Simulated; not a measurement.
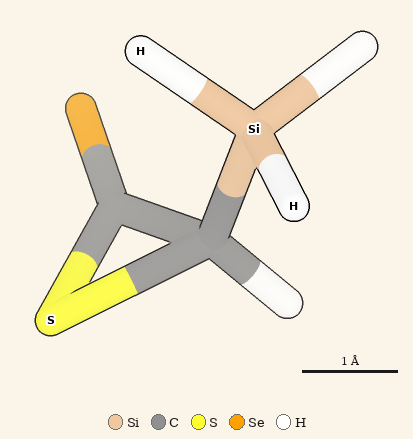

Figure 1. The structure as given in the input (stick view, seen at an oblique angle). Bond lengths as drawn: C–C 1.46 Å, C–H 1.10 Å, C–S 1.73 to 1.89 Å, C–Se 1.75 Å, C–Si 1.90 Å and H–Si 1.49 Å.

# Nudged elastic band, with input and output: C$_{2}$H$_{4}$SSeSi

The run: nudged elastic band of C$_{2}$H$_{4}$SSeSi. Method and program: RKS B3LYP-D4/def2-SVP.

It belongs to a series of runs on one base structure; here: band between the two ends.

The program's output
```
Engine: dft, x86_64-unknown-linux-gnu
Functional definition: B3LYP
  parameter a0 = 0.2
  parameter ax = 0.72
  parameter ac = 0.81
  exchange = (1 - a0 - ax)*slater_x + ax*b88_x + a0*exact_x
  correlation = (1 - ac)*vwn_rpa_c + ac*lyp_c
1228 factors; integrals over basis functions are off by at most 4.0e-4 eV
mean field evaluation 1: about -86181.7135 eV, gradient 4.5e1 eV
mean field evaluation 2: about -86167.1544 eV, gradient 8.3e1 eV
mean field evaluation 4: about -86186.4647 eV, gradient 9.2e0 eV
mean field evaluation 8: about -86186.7183 eV, gradient 1.5e-1 eV
mean field evaluation 16: about -86186.7184 eV, gradient 2.6e-5 eV
mean field -86186.71837240 eV, -3167.3034807298 hartree, gradient 2.6e-5 eV, S^2 0.000000; 0 other end points of the search recorded, 0 dependent functions left out
the calculation of the forces begins
reference -86186.71862772 eV, -3167.3034901125 hartree; 40, 40 occupied and 76, 76 virtual orbitals, 1228 factors
1228 factors; integrals over basis functions are off by at most 1.2e-3 eV
mean field evaluation 32: about -86186.6689 eV, gradient 1.1e-5 eV
mean field -86186.66887323 eV, -3167.3016616687 hartree, gradient 1.1e-5 eV, S^2 0.000000; 0 other end points of the search recorded, 0 dependent functions left out
[... from here on the field's lines of each further geometry are left out, up to the last ...]
NEB iter   1: max|band force component| = 7.906e0 eV/Å  barrier→ = 6.2645 eV  barrier← = 6.2279 eV  Δτ_max = 0.2000 Å  (251 SCF iters)
NEB iter   2: max|band force component| = 3.668e0 eV/Å  barrier→ = 4.8738 eV  barrier← = 4.8371 eV  Δτ_max = 0.2000 Å  (188 SCF iters)
NEB iter   3: max|band force component| = 2.627e0 eV/Å  barrier→ = 3.9535 eV  barrier← = 3.9168 eV  Δτ_max = 0.2000 Å  (175 SCF iters)
NEB iter   4: max|band force component| = 4.274e0 eV/Å  barrier→ = 3.1094 eV  barrier← = 3.0727 eV  Δτ_max = 0.0997 Å  (177 SCF iters)
NEB iter   5: max|band force component| = 2.417e0 eV/Å  barrier→ = 2.5121 eV  barrier← = 2.4754 eV  Δτ_max = 0.0958 Å  (175 SCF iters)
NEB iter   6: max|band force component| = 1.852e0 eV/Å  barrier→ = 2.5659 eV  barrier← = 2.5292 eV  Δτ_max = 0.0918 Å  (175 SCF iters)
NEB iter   7: max|band force component| = 1.153e0 eV/Å  barrier→ = 2.6491 eV  barrier← = 2.6124 eV  Δτ_max = 0.2000 Å  (170 SCF iters)
NEB iter   8: max|band force component| = 1.683e0 eV/Å  barrier→ = 2.5968 eV  barrier← = 2.5601 eV  Δτ_max = 0.1013 Å  (164 SCF iters)
NEB iter   9: max|band force component| = 1.196e0 eV/Å  barrier→ = 2.2630 eV  barrier← = 2.2264 eV  Δτ_max = 0.0994 Å  (163 SCF iters)
NEB iter  10: max|band force component| = 6.745e-1 eV/Å  barrier→ = 1.8063 eV  barrier← = 1.7697 eV  Δτ_max = 0.1944 Å  (166 SCF iters)
NEB iter  11: max|band force component| = 5.063e-1 eV/Å  barrier→ = 1.1794 eV  barrier← = 1.1427 eV  Δτ_max = 0.2000 Å  (165 SCF iters)
NEB iter  12: max|band force component| = 1.788e0 eV/Å  barrier→ = 1.0079 eV  barrier← = 0.9713 eV  Δτ_max = 0.1001 Å  (165 SCF iters)
NEB iter  13: max|band force component| = 2.016e0 eV/Å  barrier→ = 1.0492 eV  barrier← = 1.0125 eV  CI = image 1  Δτ_max = 0.2000 Å  (164 SCF iters)
NEB iter  14: max|band force component| = 2.362e0 eV/Å  barrier→ = 2.0260 eV  barrier← = 1.9893 eV  CI = image 1  Δτ_max = 0.1948 Å  (163 SCF iters)
NEB iter  15: max|band force component| = 1.477e0 eV/Å  barrier→ = 2.2207 eV  barrier← = 2.1840 eV  CI = image 1  Δτ_max = 0.1559 Å  (166 SCF iters)
NEB iter  16: max|band force component| = 1.118e0 eV/Å  barrier→ = 2.2976 eV  barrier← = 2.2609 eV  CI = image 1  Δτ_max = 0.1004 Å  (168 SCF iters)
NEB iter  17: max|band force component| = 7.536e-1 eV/Å  barrier→ = 2.2870 eV  barrier← = 2.2504 eV  CI = image 1  Δτ_max = 0.0594 Å  (157 SCF iters)
NEB iter  18: max|band force component| = 4.718e-1 eV/Å  barrier→ = 2.2555 eV  barrier← = 2.2188 eV  CI = image 1  Δτ_max = 0.0875 Å  (157 SCF iters)
NEB iter  19: max|band force component| = 4.786e-1 eV/Å  barrier→ = 2.2193 eV  barrier← = 2.1827 eV  CI = image 1  Δτ_max = 0.0438 Å  (167 SCF iters)
NEB iter  20: max|band force component| = 2.626e-1 eV/Å  barrier→ = 2.2163 eV  barrier← = 2.1797 eV  CI = image 1  Δτ_max = 0.0686 Å  (157 SCF iters)
NEB iter  21: max|band force component| = 2.893e-1 eV/Å  barrier→ = 2.2071 eV  barrier← = 2.1704 eV  CI = image 1  Δτ_max = 0.0345 Å  (160 SCF iters)
NEB iter  22: max|band force component| = 8.787e-2 eV/Å  barrier→ = 2.2047 eV  barrier← = 2.1680 eV  CI = image 1  Δτ_max = 0.0288 Å  (152 SCF iters)
NEB iter  23: max|band force component| = 6.453e-2 eV/Å  barrier→ = 2.2042 eV  barrier← = 2.1676 eV  CI = image 1  Δτ_max = 0.0590 Å  (149 SCF iters)
NEB iter  24: max|band force component| = 5.513e-2 eV/Å  barrier→ = 2.2042 eV  barrier← = 2.1675 eV  CI = image 1  Δτ_max = 0.0490 Å  (148 SCF iters)
the calculation of the forces begins
reference -86186.65105164 eV, -3167.3010067375 hartree; 40, 40 occupied and 76, 76 virtual orbitals, 1228 factors
1228 factors; integrals over basis functions are off by at most 1.2e-3 eV
mean field -86184.54357820 eV, -3167.2235585171 hartree, gradient 1.8e-5 eV, S^2 0.000000; 1 other end points of the search recorded, 0 dependent functions left out
the calculation of the forces begins
reference -86184.54383694 eV, -3167.2235680255 hartree; 40, 40 occupied and 76, 76 virtual orbitals, 1228 factors
NEB iter  25: max|band force component| = 3.866e-2 eV/Å  barrier→ = 2.2041 eV  barrier← = 2.1675 eV  CI = image 1  Δτ_max = 0.0000 Å  (306 SCF iters)
```

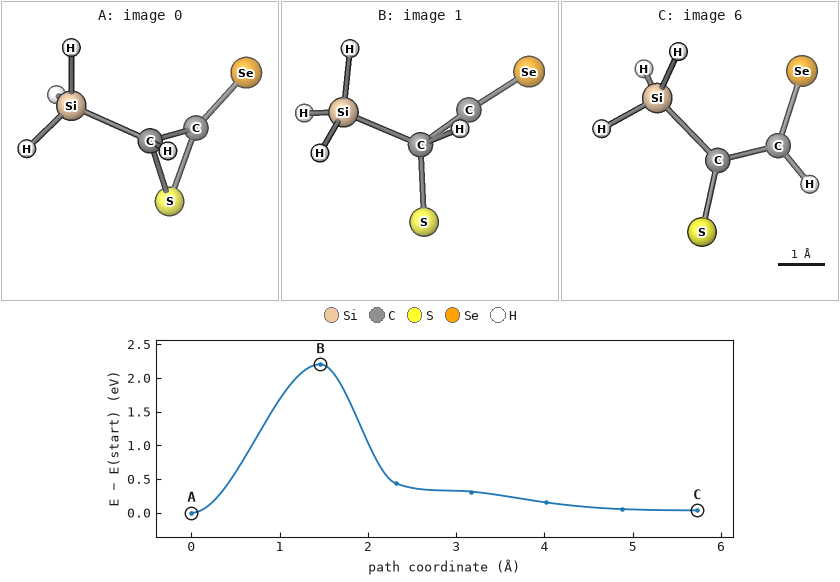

Figure 2. Images of the last band (counted from 0; ball-and-stick, seen at a tilt) above the energy along the path; the line is a cubic interpolation that uses the forces. The highest image is number 1, 2.204 eV above the start and 2.167 eV above the end (the climbing image); the end lies 0.037 eV above the start. The path is 5.73 Å long. The band converged in 25 iterations.

```
Total energy: -86184.99910603 eV, -3167.2402988560 hartree
Atom 0 at    -1.035633    -0.783828    -0.405801 Å, force     0.001878     0.000366    -0.000355 eV/Å
Atom 1 at     0.636342    -0.048041     0.157573 Å, force     0.000299     0.001660    -0.001774 eV/Å
Atom 2 at     2.031845    -1.094770     0.143347 Å, force    -0.001437     0.003351     0.000810 eV/Å
Atom 3 at     0.911303     1.307559     0.219034 Å, force    -0.000166    -0.005249     0.004783 eV/Å
Atom 4 at     1.379799     2.944274     0.222363 Å, force     0.002414     0.003162    -0.005049 eV/Å
Atom 5 at    -2.154908     0.169066    -0.137695 Å, force    -0.000692    -0.001034     0.000545 eV/Å
Atom 6 at    -0.914900    -1.027993    -1.865277 Å, force    -0.000936     0.000816     0.000033 eV/Å
Atom 7 at    -1.216346    -2.043466     0.356115 Å, force     0.000046     0.000109    -0.001254 eV/Å
Atom 8 at     0.450998     0.530901     1.293243 Å, force    -0.001406    -0.003182     0.002262 eV/Å
Dipole moment:    -0.555903     0.516726     0.099163 e Å
this run last wrote the band of iteration 25 to [file]
```

The last band as extended XYZ (Å, eV, eV/Å)
```
9
Properties=species:S:1:pos:R:3:forces:R:3 image=0 energy=-86187.20298
Si   -1.0558   -0.7173   -0.3521    0.0143   0.0005   0.0053
C     0.3807    0.0269    0.6414   -0.0021  -0.0003   0.0085
S     2.1344   -0.4650    0.1378   -0.0077  -0.0001   0.0032
C     1.2611    1.0318    0.0566    0.0015  -0.0010  -0.0033
Se    1.3773    2.7086   -0.4425   -0.0052  -0.0056  -0.0014
H    -2.2862    0.0859   -0.1011    0.0027  -0.0003   0.0002
H    -0.6869   -0.6887   -1.7915   -0.0022   0.0060  -0.0020
H    -1.2782   -2.1187    0.1024   -0.0003   0.0024  -0.0002
H     0.2419    0.0903    1.7318   -0.0010  -0.0017  -0.0104
9
Properties=species:S:1:pos:R:3:forces:R:3 image=1 energy=-86184.99885
Si   -1.0356   -0.7838   -0.4058    0.0019   0.0004  -0.0004
C     0.6363   -0.0480    0.1576    0.0003   0.0017  -0.0018
S     2.0318   -1.0948    0.1433   -0.0014   0.0034   0.0008
C     0.9113    1.3076    0.2190   -0.0002  -0.0052   0.0048
Se    1.3798    2.9443    0.2224    0.0024   0.0032  -0.0050
H    -2.1549    0.1691   -0.1377   -0.0007  -0.0010   0.0005
H    -0.9149   -1.0280   -1.8653   -0.0009   0.0008   0.0000
H    -1.2163   -2.0435    0.3561    0.0000   0.0001  -0.0013
H     0.4510    0.5309    1.2932   -0.0014  -0.0032   0.0023
9
Properties=species:S:1:pos:R:3:forces:R:3 image=2 energy=-86186.76542
Si   -0.9968   -0.8025   -0.4732    0.0351  -0.0332  -0.0494
C     0.7461   -0.1458    0.0074    0.1301  -0.0968  -0.1747
S     2.0436   -1.1402   -0.0499    0.0135  -0.0101  -0.2185
C     0.8038    1.1734    0.6099   -0.1247  -0.1221   0.3874
Se    1.4432    2.7339    0.0979    0.0292  -0.1829  -0.1382
H    -2.0650    0.1999   -0.1797    0.0819   0.0013  -0.0048
H    -0.9459   -1.0779   -1.9303   -0.0429  -0.0515  -0.0577
H    -1.2532   -2.0400    0.3114   -0.0004  -0.0174  -0.0357
H     0.3127    1.0529    1.5894   -0.1218   0.5128   0.2916
9
Properties=species:S:1:pos:R:3:forces:R:3 image=3 energy=-86186.88763
Si   -1.0176   -0.7511   -0.5348    0.0034   0.0132  -0.0105
C     0.6909   -0.2005    0.1380   -0.0344   0.0053   0.0064
S     1.9569   -1.2372    0.0611    0.0190  -0.0337   0.0089
C     0.8585    1.1219    0.7475   -0.0006  -0.0037   0.0259
Se    1.0750    2.5967   -0.2010   -0.0676  -0.0142  -0.0486
H    -2.0510    0.2865   -0.2595    0.0021   0.0047  -0.0164
H    -0.9050   -1.0010   -1.9959    0.0132   0.0087  -0.0088
H    -1.3670   -2.0091    0.1799   -0.0153  -0.0043  -0.0205
H     0.8478    1.1475    1.8475    0.0801   0.0240   0.0635
9
Properties=species:S:1:pos:R:3:forces:R:3 image=4 energy=-86187.04957
Si   -1.0290   -0.7080   -0.5621    0.0009   0.0176  -0.0087
C     0.6378   -0.2379    0.2533   -0.0149   0.0066   0.0182
S     1.8407   -1.3565    0.3644   -0.0213  -0.0298   0.0663
C     0.9237    1.1096    0.7363   -0.0081  -0.0208  -0.0338
Se    0.6256    2.5350   -0.2744   -0.1063  -0.0040   0.0030
H    -2.0601    0.3341   -0.3058   -0.0012  -0.0038  -0.0175
H    -0.8482   -0.9241   -2.0222    0.0198   0.0202  -0.0104
H    -1.4320   -1.9862    0.0867   -0.0145  -0.0057  -0.0299
H     1.4301    1.1877    1.7068    0.1458   0.0197   0.0127
9
Properties=species:S:1:pos:R:3:forces:R:3 image=5 energy=-86187.14793
Si   -1.0291   -0.6889   -0.5491    0.0039  -0.0037  -0.0019
C     0.5958   -0.2610    0.3777   -0.0037   0.0063   0.0246
S     1.6258   -1.4720    0.8198   -0.0119  -0.0105   0.0218
C     1.0066    1.1133    0.6191   -0.0021  -0.0018  -0.0149
Se    0.3753    2.4968   -0.3000   -0.0150  -0.0003   0.0051
H    -2.1171    0.2746   -0.2322   -0.0007  -0.0037   0.0043
H    -0.7667   -0.7067   -2.0148    0.0030   0.0166  -0.0038
H    -1.4120   -2.0521   -0.0945    0.0031  -0.0057  -0.0144
H     1.8099    1.2498    1.3570    0.0235   0.0028  -0.0207
9
Properties=species:S:1:pos:R:3:forces:R:3 image=6 energy=-86187.16631
Si   -1.0183   -0.6870   -0.5514   -0.0009   0.0003   0.0019
C     0.5631   -0.2655    0.4542    0.0130  -0.0169   0.0015
S     1.3556   -1.4371    1.3060   -0.0117   0.0179  -0.0097
C     1.0877    1.0909    0.4775   -0.0081   0.0034   0.0042
Se    0.3492    2.4586   -0.3852    0.0047  -0.0049   0.0025
H    -2.1782    0.0952   -0.0415    0.0021  -0.0016  -0.0006
H    -0.8018   -0.3991   -1.9963   -0.0005  -0.0010   0.0024
H    -1.2657   -2.1401   -0.3582   -0.0001   0.0023  -0.0005
H     1.9968    1.2378    1.0779    0.0015   0.0005  -0.0016
```

This output came from the following input.

Input file
```yaml
crystal:
  periodic: [false, false, false]
  atoms:
    - { symbol: Si, position_ang: [-1.055771, -0.717348, -0.352109] }
    - { symbol: C, position_ang: [0.380698, 0.026878, 0.641441] }
    - { symbol: S, position_ang: [2.134441, -0.465015, 0.137819] }
    - { symbol: C, position_ang: [1.261127, 1.031764, 0.056648] }
    - { symbol: Se, position_ang: [1.377338, 2.708634, -0.442476] }
    - { symbol: H, position_ang: [-2.286188, 0.085884, -0.10111] }
    - { symbol: H, position_ang: [-0.686874, -0.688664, -1.791478] }
    - { symbol: H, position_ang: [-1.278178, -2.118711, 0.102384] }
    - { symbol: H, position_ang: [0.241907, 0.090279, 1.731782] }
basis:
  gaussian: { orbitals: def2-SVP }
hamiltonian:
  xc: b3lyp
  dispersion: d4
neb:
  order_check: false
  images: 5
  f_tol: 0.05
  max_iterations: 60
  final_atoms:
    - { symbol: Si, position_ang: [-1.0182961, -0.68701249, -0.5514386] }
    - { symbol: C, position_ang: [0.56313186, -0.26554273, 0.45418019] }
    - { symbol: S, position_ang: [1.35563933, -1.43711735, 1.30595547] }
    - { symbol: C, position_ang: [1.08772953, 1.09092741, 0.47746581] }
    - { symbol: Se, position_ang: [0.34917134, 2.45860202, -0.38518509] }
    - { symbol: H, position_ang: [-2.17823898, 0.09521541, -0.04146671] }
    - { symbol: H, position_ang: [-0.8017741, -0.39906497, -1.99630351] }
    - { symbol: H, position_ang: [-1.26568562, -2.14012559, -0.35819644] }
    - { symbol: H, position_ang: [1.99682274, 1.2378193, 1.07788987] }
  initial_path:
    images:
      - { positions_ang: [[-1.055771, -0.717348, -0.352109], [0.380698, 0.026878, 0.641441], [2.134441, -0.465015, 0.137819], [1.261127, 1.031764, 0.056648], [1.377338, 2.708634, -0.442476], [-2.286188, 0.085884, -0.10111], [-0.686874, -0.688664, -1.791478], [-1.278178, -2.118711, 0.102384], [0.241907, 0.090279, 1.731782]] }
      - { positions_ang: [[-1.02615166, -0.7345486, -0.36260448], [0.38807126, -0.0648211, 0.66653787], [2.02773689, -0.64839213, 0.1889398], [1.28876505, 0.95521992, 0.07680685], [1.1075396, 2.79708777, -0.34462358], [-2.21527781, 0.15973267, -0.16596912], [-0.6340127, -0.72882361, -1.78941335], [-1.35415631, -2.08268444, 0.07563332], [0.50598567, 0.30093052, 1.63759369]] }
      - { positions_ang: [[-0.99653232, -0.75174919, -0.37309996], [0.39544452, -0.1565202, 0.69163474], [1.92103279, -0.83176926, 0.2400606], [1.31640311, 0.87867584, 0.0969657], [0.8377412, 2.88554154, -0.24677116], [-2.14436762, 0.23358134, -0.23082825], [-0.5811514, -0.76898323, -1.7873487], [-1.43013462, -2.04665787, 0.04888265], [0.77006434, 0.51158203, 1.54340539]] }
      - { positions_ang: [[-0.96691298, -0.76894979, -0.38359544], [0.40281779, -0.2482193, 0.71673161], [1.81432868, -1.01514639, 0.2911814], [1.34404116, 0.80213176, 0.11712456], [0.5679428, 2.97399531, -0.14891875], [-2.07345743, 0.30743001, -0.29568737], [-0.5282901, -0.80914284, -1.78528406], [-1.50611294, -2.01063131, 0.02213197], [1.03414302, 0.72223355, 1.44921708]] }
      - { positions_ang: [[-0.98404069, -0.74163736, -0.43954316], [0.45625581, -0.25399378, 0.62921447], [1.66143223, -1.15580338, 0.62943942], [1.25860395, 0.89839698, 0.23723831], [0.49501898, 2.80219754, -0.2276742], [-2.10838461, 0.23669181, -0.21094715], [-0.61945143, -0.67245022, -1.85562387], [-1.4259705, -2.05379607, -0.10464417], [1.35503626, 0.89409547, 1.32544135]] }
      - { positions_ang: [[-1.00116839, -0.71432492, -0.49549088], [0.50969383, -0.25976825, 0.54169733], [1.50853578, -1.29646037, 0.96769745], [1.17316674, 0.9946622, 0.35735206], [0.42209516, 2.63039978, -0.30642964], [-2.14331179, 0.16595361, -0.12620693], [-0.71061277, -0.5357576, -1.92596369], [-1.34582806, -2.09696083, -0.2314203], [1.6759295, 1.06595738, 1.20166561]] }
      - { positions_ang: [[-1.0182961, -0.68701249, -0.5514386], [0.56313186, -0.26554273, 0.45418019], [1.35563933, -1.43711735, 1.30595547], [1.08772953, 1.09092741, 0.47746581], [0.34917134, 2.45860202, -0.38518509], [-2.17823898, 0.09521541, -0.04146671], [-0.8017741, -0.39906497, -1.99630351], [-1.26568562, -2.14012559, -0.35819644], [1.99682274, 1.2378193, 1.07788987]] }
```

Launched with:
```bash
dft run input.yaml --threads 2 --pin off --max-ram 3072MiB --backend cpu --events-out ev --progress --plain --runs-dir out
```

Summary

```tsv
quantity	value
outcome	converged
highest image above the start	2.204 eV
highest image above the end	2.167 eV
hardware	2 threads of Intel Xeon @ 2.50GHz (Skylake/Cascade Lake), 16 GiB of memory available, shared host
wall time	9 min (CPU time 17 min)
peak memory	0.35 GiB
```

Whether the highest image is a saddle point, and of what order, was not checked.
